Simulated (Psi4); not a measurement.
**CH5Al (SMILES [CH3][AlH2]): MP2/CBS (density fitting, density fitting for correlation, extrapolation mp2/cc-pv[dt]z)**

What is the energy difference between two shapes of CH5Al at MP2/CBS (density fitting, density fitting for correlation, extrapolation mp2/cc-pv[dt]z)? 

The calculation is run with Psi4 1.11.

2 further runs of the same task are left out: 2 set aside as unsound or not needed.

### 1 The structure to begin with

CH5Al has 7 atoms, charge 0, and is taken as a singlet. SMILES: `[CH3][AlH2]`. The coordinates come from a PBE0-D4/def2-TZVP relaxation.

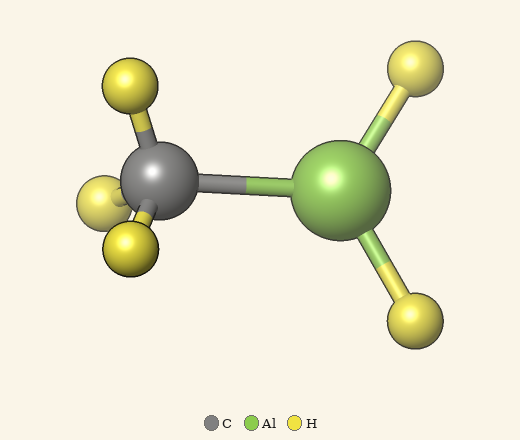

Viewed from a chosen angle; carbon grey, aluminium green, hydrogen yellow.

### 2 The energy at MP2/CBS (density fitting, density fitting for correlation, extrapolation mp2/cc-pv[dt]z)

ch5al.xyz

```xyz
7
CH5Al
C     -0.448500    -0.695600    -0.355500
Al     0.562900     0.778300     0.424700
H     -1.063100    -1.219600     0.380800
H     -1.134400    -0.306400    -1.118200
H      0.193400    -1.425500    -0.855600
H      0.016000     1.549300     1.703400
H      1.934800     1.251600    -0.225400
```

job.py

```python
import psi4

psi4.set_memory('1600 MB')
psi4.set_num_threads(1)
psi4.set_output_file('ch5al.out', False)

with open('ch5al.xyz') as f:
    atoms = ''.join(f.readlines()[2:])
molecule = psi4.geometry('0 1\n' + atoms + '')

options = {'scf_type': 'df', 'freeze_core': True}
psi4.set_options(options)

result, w = psi4.energy('mp2/cc-pv[dt]z', return_wfn=True)
print('E =', round(result, 9))
for k, v in sorted(psi4.core.scalar_variables().items()):
    print(f'{k:45s} {v:18.10f}')
```

On the command line:

```
$ python job.py
```

ch5al.out:

```text
[...]
  Running in c1 symmetry.
[...]
  Nuclear repulsion =   50.618451726653156
[...]
  Multiplicity = 1
[...]
  Nalpha       = 12
  Nbeta        = 12
[...]
    Number of basis functions: 134
[...]
   @DF-RHF iter   1:  -282.61901099190453   -7.34187e-01   2.95639e-03 DIIS/ADIIS
[...]
   @DF-RHF iter  10:  -282.67968485401650   -2.38742e-12   3.82132e-09 DIIS
[...]
    Orbital Energies [Eh]
    ---------------------
    Doubly Occupied:
       1A    -58.464826     2A    -11.200062     3A     -4.882409
       4A     -3.197552     5A     -3.194424     6A     -3.194377
       7A     -0.921221     8A     -0.548772     9A     -0.543290
      10A     -0.538062    11A     -0.417331    12A     -0.408040
[...]
  @DF-RHF Final Energy:  -282.67968485401650
   => Energetics <=
    Nuclear Repulsion Energy =             50.6184517266531557
    One-Electron Energy =                -491.5755439189695153
    Two-Electron Energy =                 158.2774073382998381
    Total Energy =                       -282.6796848540165001
[...]
 Multipole Moments:
 ------------------------------------------------------------------------------------
     Multipole            Electronic (a.u.)      Nuclear  (a.u.)        Total (a.u.)
 ------------------------------------------------------------------------------------
 L = 1.  Multiply by 2.5417464519 to convert [e a0] to [Debye]
 Dipole X            :          1.2651927           -1.4049734           -0.1397807
 Dipole Y            :          1.7176906           -1.9307177           -0.2130271
 Dipole Z            :          0.9998968           -1.1061640           -0.1062672
 Magnitude           :                                                    0.2760651
[...]
```

On the terminal:

```text
E = -282.997655521
CBS CORRELATION ENERGY                             -0.2913617832
CBS NUMBER                                          2.0000000000
CBS REFERENCE ENERGY                             -282.7062937376
CBS TOTAL ENERGY                                 -282.9976555208
CURRENT CORRELATION ENERGY                         -0.2913617832
CURRENT ENERGY                                   -282.9976555208
CURRENT REFERENCE ENERGY                         -282.7062937376
NUCLEAR REPULSION ENERGY                           50.6184517267
```

It took 6.3 s on 1 thread of Intel Xeon Platinum 8375C at 2.90GHz (Ice Lake), shared host; peak memory 0.34 GiB.

### 3 The distorted shape, same level

ch5al.dat

```
memory 1600 mb

molecule system {
  0 1
  C
  Al 1 r2
  H 1 r3 2 a3
  H 1 r4 3 a4 2 d4
  H 1 r5 3 a5 4 d5
  H 2 r6 1 a6 3 d6
  H 2 r7 6 a7 1 d7

  r2 = 1.831706
  r3 = 1.038631
  a3 = 116.99353
  r4 = 1.138936
  a4 = 98.80654
  d4 = -113.67586
  r5 = 1.079315
  a5 = 115.70447
  d5 = -102.21595
  r6 = 1.53868
  a6 = 126.45406
  d6 = -0.7643
  r7 = 1.502564
  a7 = 115.3466
  d7 = -161.14269
}

set {
  scf_type    df
  freeze_core true
}

e, wfn = energy('mp2/cc-pv[dt]z', return_wfn=True)
```

On the command line:

```
$ psi4 ch5al.dat ch5al.out -n 1
```

ch5al.out:

```text
[...]
  Running in c1 symmetry.
[...]
  Nuclear repulsion =   52.968209686091271
[...]
  Multiplicity = 1
[...]
  Nalpha       = 12
  Nbeta        = 12
[...]
    Number of basis functions: 134
[...]
   @DF-RHF iter   1:  -282.59063133110084   -5.67515e-01   3.14269e-03 DIIS/ADIIS
[...]
   @DF-RHF iter  10:  -282.65840560251678   -4.14957e-12   4.79484e-09 DIIS
[...]
    Orbital Energies [Eh]
    ---------------------
    Doubly Occupied:
       1A    -58.441051     2A    -11.189487     3A     -4.865979
       4A     -3.180015     5A     -3.178336     6A     -3.177755
       7A     -0.937615     8A     -0.573503     9A     -0.559791
      10A     -0.511154    11A     -0.426061    12A     -0.415614
[...]
  @DF-RHF Final Energy:  -282.65840560251678
   => Energetics <=
    Nuclear Repulsion Energy =             52.9682096860912708
    One-Electron Energy =                -496.3405096599712465
    Two-Electron Energy =                 160.7138943713631818
    Total Energy =                       -282.6584056025168366
[...]
 Multipole Moments:
 ------------------------------------------------------------------------------------
     Multipole            Electronic (a.u.)      Nuclear  (a.u.)        Total (a.u.)
 ------------------------------------------------------------------------------------
 L = 1.  Multiply by 2.5417464519 to convert [e a0] to [Debye]
 Dipole X            :          0.3655042            0.0180511            0.3835553
 Dipole Y            :          0.2317958           -0.2104726            0.0213232
 Dipole Z            :          2.1918323           -2.5617393           -0.3699071
 Magnitude           :                                                    0.5332922
[...]
```

Wall time 6.3 s (1 thread of Intel Xeon Platinum 8375C at 2.90GHz (Ice Lake), shared host); peak memory 0.34 GiB.

### 4 Results

Level: MP2/CBS (density fitting, density fitting for correlation, extrapolation mp2/cc-pv[dt]z).

```
                              quantity          value
             first shape: total energy  -282.99766 Eh
       first shape: correlation energy     -291.4 mEh
         distorted shape: total energy  -282.98012 Eh
   distorted shape: correlation energy     -293.4 mEh
energy change with the atoms displaced       0.477 eV
```

**Reading.** With the atoms displaced the energy rises by 0.48 eV (46.0 kJ/mol). The first shape isn't relaxed at this level, so the change isn't measured from a minimum.
